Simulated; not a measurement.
**Ir: geometry relaxation (part 1 of 2)**

Ir (2 atoms in the cell), computed with DFT, PBE, PAW with the program's default frozen-core files, scalar-relativistic, no spin polarisation.

The structure was built on a prototype by a generator; it need not be a known phase. Its volume is 0.54 times that of the source entry. It belongs to a series of runs on one base structure; here: diamond relaxed under pressure, PAW files.

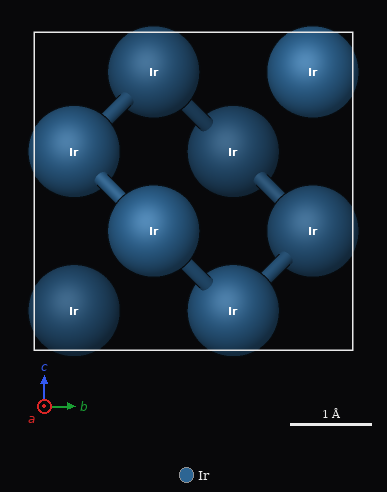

*The input geometry (ball-and-stick view of the cell 4 times as large as that of the calculation, set on its symmetry axes, along the a axis). An atom can appear more than once, as a periodic image.*

Near neighbours in the periodic cell (some may lie outside the picture): Ir has 4 Ir at 1.72 Å.

## The input
```yaml
crystal:
  lattice:
    - [0.0, 1.98352245, 1.98352245]
    - [1.98352245, 0.0, 1.98352245]
    - [1.98352245, 1.98352245, 0.0]
  atoms:
    - { symbol: Ir, position: [-0.125, -0.125, -0.125] }
    - { symbol: Ir, position: [0.125, 0.125, 0.125] }
kpoints:
  mp_grid: { grid: [16, 16, 16] }
scf:
  occupations: { method: fermi_dirac, width: 0.08 }
hamiltonian:
  xc: pbe
  pseudopotentials: { kind: paw }
output:
  forces: true
  stress: true
  eigenvalues: true
  write_density: true
  write_potential: true
  elf: true
  volumetric_format: npy
relax:
  f_tol: 0.005
  max_steps: 40
  cell: { p_target: 1200.0, stress_tol: 0.6 }
```

Run on 1 thread of Arm Neoverse N1, 24 GiB of memory available, shared host.

Command:
```bash
dft run input.yaml --threads 1 --pin off --max-ram 3584MiB --backend cpu --events-out ev --progress --plain --runs-dir out
```

## The program's output
```
Engine: dft, aarch64-unknown-linux-gnu
Pseudopotentials: kind: paw
Pseudopotential: Ir, paw, valence charge 17, recommended cutoff 420 eV (normal), Ir.paw
Functional definition: PBE
  parameter kappa = 0.804
  parameter beta = 0.06672455060314922
  exchange = pbe_x(kappa = kappa, mu = beta*pi^2/3)
  correlation = pbe_c(beta = beta)
Crystal: 2 atoms, lattice volume = 15.608 Å³
Basis set: ecut = 420 eV, 307 PW (Γ), exchange–correlation on 40×40×40 points (8 copies of the dense FFT grid, shifted against one another)
Bands: 21, of which v1, the nominal top of the filled ones, is band 17 counted from 1 (16 counted from 0)
Symmetry: 48 space group operations
Space group: Fd-3m (ITA 227), of the structure as read, at distance tolerance 2.5e-5 Å
k-points: 145 of 4096
Non-local potential: Ir, projectors of the file, l = 0: 3, l = 1: 2, l = 2: 2, l = 3: 1
PAW form: soft (Blöchl's): semilocal exchange-correlation on the pseudo side does not see the compensation charge
PAW one-centre angular grid: Ir, 590 points (default); XC on 64 Gauss nodes
Initial density: superposition of atomic densities (neutral atoms: chi_scale 0, normalization atom), corrected by the library's trained network
Initial wavefunctions: pseudopotential atomic-orbital guess
Functional: x = pbe(κ = 0.804, μ = 0.2195149727645171), c = pbe(β = 0.06672455060314922)
SCF iter   1: F=—  HF=-23802.723198 eV  |F-HF|=—  |Δ(HF+E_count)|=         —  Δρ=1.13e-1  dr2=5.83e-1  ethr=1.77e-3  ⟨swp⟩=6.9  Hψ=16845  notcnv=0
preconditioner: auto → none  [metal: Δε(μ)=0.085 eV  Ē_g=17.187 eV  σ=0.080 eV  W_gap=0.25  n_scr=8 (ndim 8)  ℏωp=39.9 eV  f_vac=0.000  D(μ)=0.54/eV (n_scr^D=0)  sad-step TF]
SCF iter   2: F=—  HF=-23802.807592 eV  |F-HF|=—  |Δ(HF+E_count)|=   8.44e-2  Δρ=6.06e-2  dr2=1.48e-1  ethr=1.71e-3  ⟨swp⟩=2.0  Hψ=4750  notcnv=0  defer=10
SCF iter   3: F=—  HF=-23802.867427 eV  |F-HF|=—  |Δ(HF+E_count)|=   5.98e-2  Δρ=3.43e-3  dr2=8.16e-4  ethr=4.35e-4  ⟨swp⟩=2.4  Hψ=6142  notcnv=0  defer=10
SCF iter   4: F=—  HF=-23802.867495 eV  |F-HF|=—  |Δ(HF+E_count)|=   6.77e-5  Δρ=7.15e-4  dr2=6.31e-5  ethr=2.40e-6  ⟨swp⟩=2.5  Hψ=5192  notcnv=0  defer=10
SCF iter   5: F=—  HF=-23802.867486 eV  |F-HF|=—  |Δ(HF+E_count)|=   9.02e-6  Δρ=1.10e-4  dr2=1.28e-6  ethr=1.86e-7  ⟨swp⟩=2.3  Hψ=5615  notcnv=0  defer=10
SCF iter   6: F=-23802.867485 eV  HF=-23802.867485 eV  |F-HF|=7.54e-9  |Δ(HF+E_count)|=   2.39e-7  Δρ=1.30e-5  dr2=1.57e-8  ethr=2.94e-10  ⟨swp⟩=13.0  Hψ=24684  notcnv=0
SCF 1 converged in 6 iterations: F = -23802.867485 eV  dr2 = 1.57e-8
  greatest PAW one-centre occupation: 1.080 electrons in one spin orbital (limit 2), on the Ir atom at site 1 (counted from 0), in its partial waves of l = 1
relax step   1: F+E_penalty+E_count = -23802.86748541 eV  Δ(F+E_penalty+E_count) = +0.000e0 eV  max|allowed force component| = 1.850e-16 eV/Å  Δτ_max = 0.0000 Å  P = +1907.095 GPa  Ω = 15.608 Å³  (6 SCF iters, dr2 threshold 1.00e-7 eV, accepted)
Crystal: 2 atoms, lattice volume = 18.004 Å³
Basis set: ecut = 420 eV, 339 PW (Γ), exchange–correlation on 40×40×40 points (8 copies of the dense FFT grid, shifted against one another)
Initial density: handed on by an earlier stage of this run
Initial wavefunctions: those handed on with the density
iter 1 solved again at ethr=6.36e-4 eV; its pass at ethr=3.10e-3 eV (dr2=2.16e-1 eV) is discarded
SCF iter   1: F=—  HF=-23825.725439 eV  |F-HF|=—  |Δ(HF+E_count)|=         —  Δρ=3.82e-2  dr2=2.20e-1  ethr=6.36e-4  ⟨swp⟩=1.0  Hψ=17068  notcnv=0
preconditioner: auto → Kerker (q_TF=auto, 3.033 Å⁻¹)  [metal: Δε(μ)=0.096 eV  Ē_g=15.220 eV  σ=0.080 eV  W_gap=0.29  n_scr=14 (ndim 8)  ℏωp=37.1 eV  f_vac=0.000  D(μ)=0.60/eV (n_scr^D=0)]
SCF iter   2: F=—  HF=-23825.685396 eV  |F-HF|=—  |Δ(HF+E_count)|=   4.00e-2  Δρ=1.97e-2  dr2=6.25e-2  ethr=6.36e-4  ⟨swp⟩=2.8  Hψ=5342  notcnv=0
SCF iter   3: F=—  HF=-23825.664550 eV  |F-HF|=—  |Δ(HF+E_count)|=   2.08e-2  Δρ=2.05e-3  dr2=6.21e-4  ethr=1.84e-4  ⟨swp⟩=2.0  Hψ=5716  notcnv=0
SCF iter   4: F=—  HF=-23825.664622 eV  |F-HF|=—  |Δ(HF+E_count)|=   7.18e-5  Δρ=3.90e-4  dr2=1.38e-5  ethr=1.83e-6  ⟨swp⟩=2.1  Hψ=5446  notcnv=0
SCF iter   5: F=—  HF=-23825.664588 eV  |F-HF|=—  |Δ(HF+E_count)|=   3.37e-5  Δρ=8.38e-5  dr2=1.08e-6  ethr=4.06e-8  ⟨swp⟩=2.4  Hψ=5516  notcnv=0
SCF iter   6: F=-23825.664588 eV  HF=-23825.664588 eV  |F-HF|=3.87e-9  |Δ(HF+E_count)|=   6.88e-8  Δρ=1.39e-5  dr2=1.17e-8  ethr=5.88e-10  ⟨swp⟩=11.3  Hψ=22579  notcnv=0
SCF 2 converged in 6 iterations: F = -23825.664588 eV  dr2 = 1.17e-8
  greatest PAW one-centre occupation: 1.045 electrons in one spin orbital (limit 2), on the Ir atom at site 1 (counted from 0), in its partial waves of l = 1
relax step   2: F+E_penalty+E_count = -23825.66458776 eV  Δ(F+E_penalty+E_count) = -2.280e1 eV  max|allowed force component| = 4.811e-16 eV/Å  Δτ_max = 0.0000 Å  P = +1206.594 GPa  Ω = 18.004 Å³  energy of the carried Pulay correction = -1.108e-2 eV  (6 SCF iters, dr2 threshold 2.00e-7 eV, accepted)
Crystal: 2 atoms, lattice volume = 18.030 Å³
iter 1 solved again at ethr=7.45e-8 eV; its pass at ethr=3.10e-3 eV (dr2=2.53e-5 eV) is discarded
SCF iter   1: F=—  HF=-23825.860064 eV  |F-HF|=—  |Δ(HF+E_count)|=         —  Δρ=3.50e-4  dr2=1.94e-5  ethr=7.45e-8  ⟨swp⟩=2.0  Hψ=15473  notcnv=0
preconditioner: auto → Kerker (q_TF=auto, 3.033 Å⁻¹)  [metal: Δε(μ)=0.030 eV  Ē_g=15.235 eV  σ=0.080 eV  W_gap=0.09  n_scr=14 (ndim 8)  ℏωp=37.1 eV  f_vac=0.000  D(μ)=0.63/eV (n_scr^D=0)]
SCF iter   2: F=—  HF=-23825.860033 eV  |F-HF|=—  |Δ(HF+E_count)|=   3.10e-5  Δρ=1.81e-4  dr2=5.62e-6  ethr=5.70e-8  ⟨swp⟩=2.1  Hψ=4779  notcnv=0
SCF iter   3: F=-23825.860031 eV  HF=-23825.860031 eV  |F-HF|=6.77e-9  |Δ(HF+E_count)|=   1.86e-6  Δρ=2.10e-5  dr2=6.17e-8  ethr=5.88e-10  ⟨swp⟩=8.4  Hψ=22951  notcnv=0
SCF 3 converged in 3 iterations: F = -23825.860031 eV  dr2 = 6.17e-8
  greatest PAW one-centre occupation: 1.044 electrons in one spin orbital (limit 2), on the Ir atom at site 1 (counted from 0), in its partial waves of l = 1
relax step   3: F+E_penalty+E_count = -23825.86003134 eV  Δ(F+E_penalty+E_count) = -1.954e-1 eV  max|allowed force component| = 3.146e-16 eV/Å  Δτ_max = 0.0000 Å  P = +1200.846 GPa  Ω = 18.030 Å³  energy of the carried Pulay correction = -1.119e-2 eV  (3 SCF iters, dr2 threshold 2.00e-7 eV, accepted)
Crystal: 2 atoms, lattice volume = 18.033 Å³
iter 1 solved again at ethr=2.31e-9 eV; its pass at ethr=3.10e-3 eV (dr2=7.86e-7 eV) is discarded
SCF iter   1: F=—  HF=-23825.888807 eV  |F-HF|=—  |Δ(HF+E_count)|=         —  Δρ=5.57e-5  dr2=6.30e-7  ethr=2.31e-9  ⟨swp⟩=2.4  Hψ=15307  notcnv=0
preconditioner: auto → Kerker (q_TF=auto, 3.032 Å⁻¹)  [metal: Δε(μ)=0.030 eV  Ē_g=15.232 eV  σ=0.080 eV  W_gap=0.09  n_scr=14 (ndim 8)  ℏωp=37.1 eV  f_vac=0.000  D(μ)=0.63/eV (n_scr^D=0)]
SCF iter   2: F=—  HF=-23825.888779 eV  |F-HF|=—  |Δ(HF+E_count)|=   2.77e-5  Δρ=3.13e-5  dr2=2.04e-7  ethr=1.85e-9  ⟨swp⟩=1.9  Hψ=4046  notcnv=0
SCF iter   3: F=-23825.888779 eV  HF=-23825.888779 eV  |F-HF|=7.64e-10  |Δ(HF+E_count)|=   6.93e-8  Δρ=6.26e-6  dr2=4.32e-9  ethr=5.88e-10  ⟨swp⟩=9.1  Hψ=18811  notcnv=0
SCF 4 converged in 3 iterations: F = -23825.888779 eV  dr2 = 4.32e-9
relax step   4: F+E_penalty+E_count = -23825.88877901 eV  Δ(F+E_penalty+E_count) = -2.875e-2 eV  max|allowed force component| = 2.961e-16 eV/Å  Δτ_max = 0.0000 Å  P = +1199.998 GPa  Ω = 18.033 Å³  energy of the carried Pulay correction = -1.120e-2 eV  (3 SCF iters, dr2 threshold 2.00e-7 eV, accepted)
Initial wavefunctions: pseudopotential atomic-orbital guess (no wavefunctions were taken with the density)
iter 1 solved again at ethr=1.27e-7 eV; its pass at ethr=3.10e-3 eV (dr2=4.32e-5 eV) is discarded
SCF iter   1: F=—  HF=-23825.896270 eV  |F-HF|=—  |Δ(HF+E_count)|=         —  Δρ=1.48e-3  dr2=2.00e-5  ethr=1.27e-7  ⟨swp⟩=3.1  Hψ=23152  notcnv=0
SCF iter   2: F=—  HF=-23825.896493 eV  |F-HF|=—  |Δ(HF+E_count)|=   2.23e-4  Δρ=7.67e-4  dr2=5.58e-6  ethr=5.87e-8  ⟨swp⟩=1.0  Hψ=3045  notcnv=0
SCF iter   3: F=—  HF=-23825.896578 eV  |F-HF|=—  |Δ(HF+E_count)|=   8.50e-5  Δρ=2.27e-5  dr2=2.89e-8  ethr=1.64e-8  ⟨swp⟩=3.0  Hψ=5479  notcnv=0
SCF iter   4: F=—  HF=-23825.896580 eV  |F-HF|=—  |Δ(HF+E_count)|=   2.56e-6  Δρ=2.91e-6  dr2=6.65e-10  ethr=8.47e-12  ⟨swp⟩=9.0  Hψ=19026  notcnv=0
SCF iter   5: F=-23825.896580 eV  HF=-23825.896580 eV  |F-HF|=3.64e-12  |Δ(HF+E_count)|=  2.98e-10  Δρ=5.79e-7  dr2=3.25e-11  ethr=1.96e-12  ⟨swp⟩=5.0  Hψ=16341  notcnv=0
SCF 5 converged in 5 iterations: F = -23825.896580 eV  dr2 = 3.25e-11
relax step   5: F+E_penalty+E_count = -23825.89658033 eV  Δ(F+E_penalty+E_count) = -7.801e-3 eV  max|allowed force component| = 3.886e-16 eV/Å  Δτ_max = 0.0000 Å  P = +1199.693 GPa  Ω = 18.033 Å³  stress off target by 3.07e-1 GPa  SCF on the basis re-selected at this cell (its energy is not comparable with the rows above)  (5 SCF iters)
```

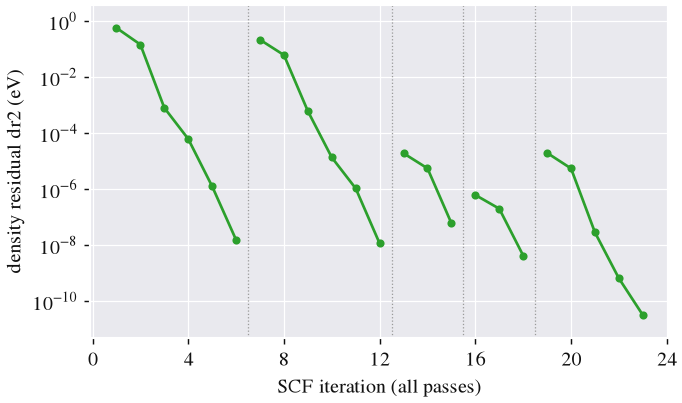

*Convergence of the self-consistent field: density residual dr2 against the SCF iteration. The dotted lines part the SCF passes of the relaxation: geometry steps, rejected trials and re-solves on a re-selected basis.*

The 5 passes take 3 to 6 iterations each, 23 in all.

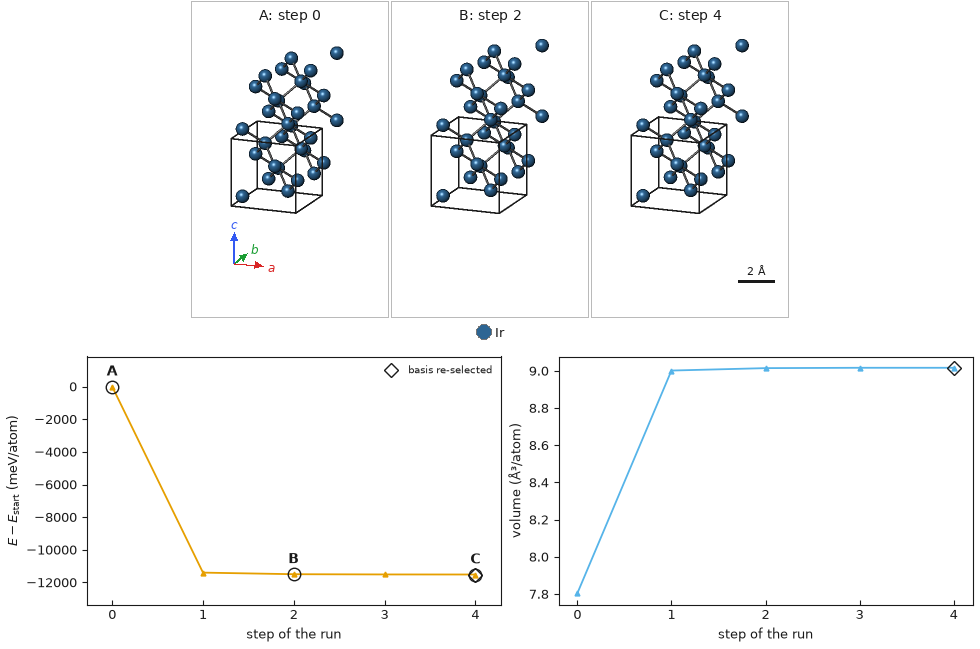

*Frames of the relaxation (ball-and-stick view of the cell 4 times as large as that of the calculation, set on its symmetry axes, repeated 1 × 2 × 2, seen slightly off an axis) above the curves, on which the letters mark them (the first geometry is step 0 here and step 1 in the log).*

The run behind this (2 atoms in its input) took 26 s (wall time) on one thread of Arm Neoverse N1. The machine was shared, so the time is rough. The program was a development build.
